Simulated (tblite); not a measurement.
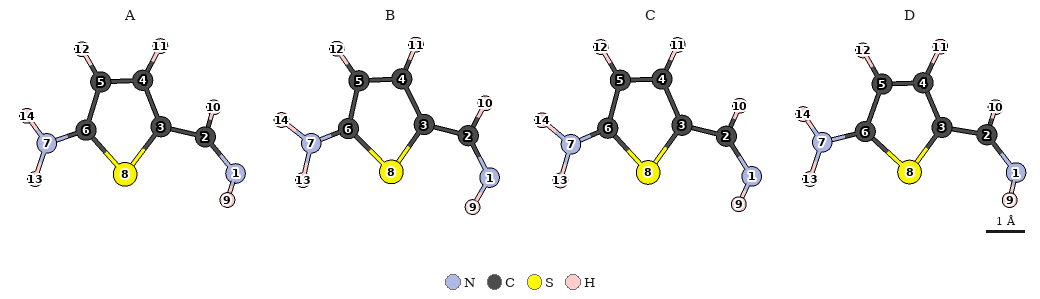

4 geometries from one relaxation of C5H6N2S, in shuffled order. Style: ball-and-stick. Shown at a tilt.

All numbers below come from GFN2-xTB geometry optimisation, gas phase (tblite 0.8.0). 

**Put them in the order of the run, from the start to the converged end.**

D, A, C, B. They are steps 0, 13, 26, 65, at +120.7 kJ/mol, +11.6 kJ/mol, +3.06 kJ/mol relative to the last. H9 moves most after the best rigid fit: 0.64 Å. By element the largest moves are H 0.64 Å, S 0.34 Å, N 0.26 Å, C 0.20 Å. Near-neighbour distances that change, for instance: C3–S8 1.598 → 1.755 Å, C6–S8 1.815 → 1.732 Å, C6–N7 1.444 → 1.369 Å, C4–C5 1.342 → 1.401 Å. Bond angles that change, for instance: N7–C6–S8 132.2° → 120.4°, C5–C6–S8 103.0° → 111.8°, C2–N1–H9 121.9° → 114.1°. Groups turn about C2–C3 by about 30°. The energy falls by 120.7 kJ/mol in 65 geometry steps.
